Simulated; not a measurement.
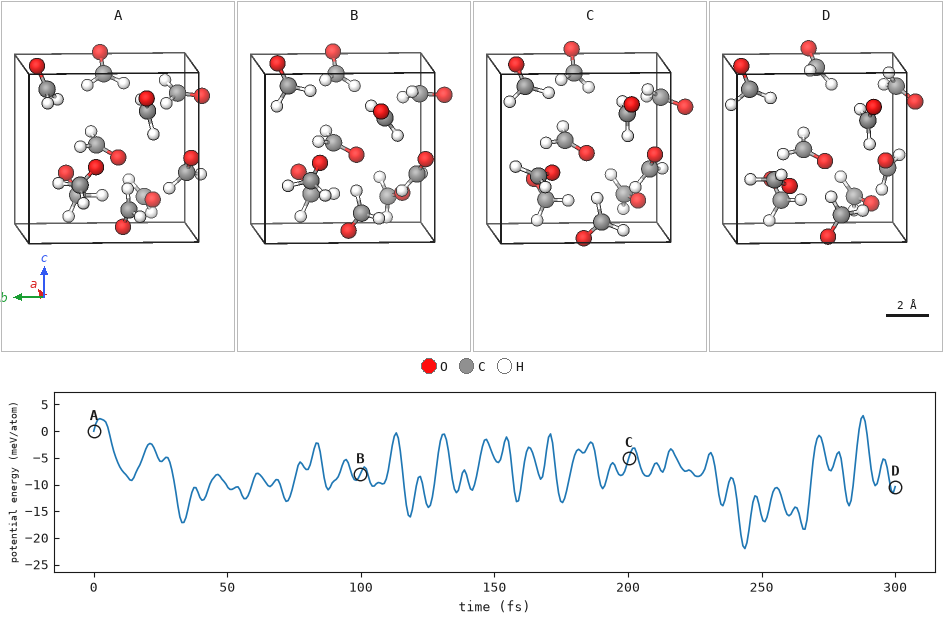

A Born-Oppenheimer molecular dynamics run of a periodic cell with 10 H2CO at 0.908 g/cm³, 300 fs long. It starts from the last geometry of an earlier run, with fresh velocities. Frames (A at 0 fs, B at 100 fs, C at 200 fs, D at 300 fs) and the history of the run. A ball-and-stick model of the simulation cell, seen from a free direction. Atoms that leave the cell re-enter on the other side.

All numbers below come from DFT LDA, scalar-relativistic, plane waves, PAW. Settings: plane-wave cutoff 420 eV; k-point mesh 1 × 1 × 1; Fermi-Dirac smearing 0.02 eV; low-accuracy preset; Langevin thermostat (NVT); set temperature 400 K; time step 0.75 fs; H given the mass 2.014 u; friction 0.02 per fs.

The input:
```yaml
accuracy: low
crystal:
  lattice:
    - [8.188244, 0.0, 0.0]
    - [0.0, 8.188244, 0.0]
    - [0.0, 0.0, 8.188244]
  atoms:
    - { symbol: O, position: [0.15995231, 0.28952317, 0.82748843] }
    - { symbol: C, position: [0.27276704, 0.27484469, 0.73962341] }
    - { symbol: H, position: [0.39252525, 0.30275629, 0.7936605] }
    - { symbol: H, position: [0.25337134, 0.24158206, 0.60455782] }
    - { symbol: O, position: [0.85559366, 0.19516373, 0.14776052] }
    - { symbol: C, position: [0.99519194, 0.23307937, 0.14936119] }
    - { symbol: H, position: [1.07076751, 0.18484448, 0.04714013] }
    - { symbol: H, position: [1.05331498, 0.31952196, 0.24315402] }
    - { symbol: O, position: [0.72808121, 0.91691093, 0.77218589] }
    - { symbol: C, position: [0.72775575, 1.06004204, 0.78989675] }
    - { symbol: H, position: [0.61787426, 1.13500306, 0.74333929] }
    - { symbol: H, position: [0.83130037, 1.12511895, 0.85471935] }
    - { symbol: O, position: [0.73175588, 0.71629965, 0.32498468] }
    - { symbol: C, position: [0.72199563, 0.64804439, 0.1937069] }
    - { symbol: H, position: [0.69998612, 0.70350739, 0.07156829] }
    - { symbol: H, position: [0.71481593, 0.50447596, 0.19278139] }
    - { symbol: O, position: [0.39519103, 0.00651179, 0.44556094] }
    - { symbol: C, position: [0.50371495, 0.02542952, 0.34792927] }
    - { symbol: H, position: [0.51009079, 0.1270903, 0.25498043] }
    - { symbol: H, position: [0.59826862, -0.06549628, 0.32547298] }
    - { symbol: O, position: [0.94885187, 0.49750438, 1.01009455] }
    - { symbol: C, position: [0.86419302, 0.48321445, 0.89242428] }
    - { symbol: H, position: [0.80536897, 0.58413966, 0.83304609] }
    - { symbol: H, position: [0.87190938, 0.36493785, 0.8353266] }
    - { symbol: O, position: [0.21797361, 0.58241956, 0.41768544] }
    - { symbol: C, position: [0.18560341, 0.67900715, 0.31632108] }
    - { symbol: H, position: [0.2485449, 0.80061046, 0.32138582] }
    - { symbol: H, position: [0.08542256, 0.66781191, 0.22044587] }
    - { symbol: O, position: [0.38289553, 0.91635554, 0.99920444] }
    - { symbol: C, position: [0.36265035, 0.85863448, 0.86304318] }
    - { symbol: H, position: [0.23729986, 0.86510293, 0.7952086] }
    - { symbol: H, position: [0.461764, 0.78875773, 0.79159184] }
    - { symbol: O, position: [0.4843938, 0.4015181, 0.03237432] }
    - { symbol: C, position: [0.38825544, 0.37426223, 0.14310369] }
    - { symbol: H, position: [0.26447409, 0.31958927, 0.11690735] }
    - { symbol: H, position: [0.40538599, 0.38057008, 0.26639022] }
    - { symbol: O, position: [0.62115242, 0.4177338, 0.42588622] }
    - { symbol: C, position: [0.66659898, 0.54255101, 0.49574723] }
    - { symbol: H, position: [0.57760626, 0.64420693, 0.49710083] }
    - { symbol: H, position: [0.78619671, 0.56422177, 0.56171713] }
basis:
  ecutwfc: 420.0
kpoints:
  mp_grid: { grid: [1, 1, 1] }
hamiltonian:
  xc: lda
scf:
  occupations: { method: fermi_dirac, width: 0.02 }
  lower_state_search: "off"
md:
  timestep: 0.75
  n_steps: 400
  ensemble: nvt_langevin
  temperature: 400.0
  initial_velocities: maxwell_boltzmann
  seed: 438020
  friction: 0.02
  masses: [{ species: H, mass: 2.014 }]
```

Launched with:
```bash
dft run input.yaml --threads 1 --pin off --max-ram 3072MiB --backend cpu --events-out ev --progress --plain --runs-dir out
```

**What happens in this trajectory?**

Root-mean-square distances from the starting positions over the second half, with the common drift of all atoms taken out: H 0.92 Å, O 0.75 Å, C 0.54 Å. The heavy atoms stay within a fraction of a molecule's size of their starting places; so short a run doesn't tell a liquid from a solid. Over the second half the temperature averages 396 K (spread ±42 K). The potential energy in the second half lies on average 8.2 meV per atom below the first frame.

Limits of the set-up: the program's low-accuracy preset was used; masses were changed (H 2.014 u), which shifts the vibrations; the periodic images lie only 8.2 Å apart, so the values are limited by the cell's size.

Cost: 14 min on 1 thread of Arm Neoverse V2, with other jobs on the host, peak memory 0.48 GiB.
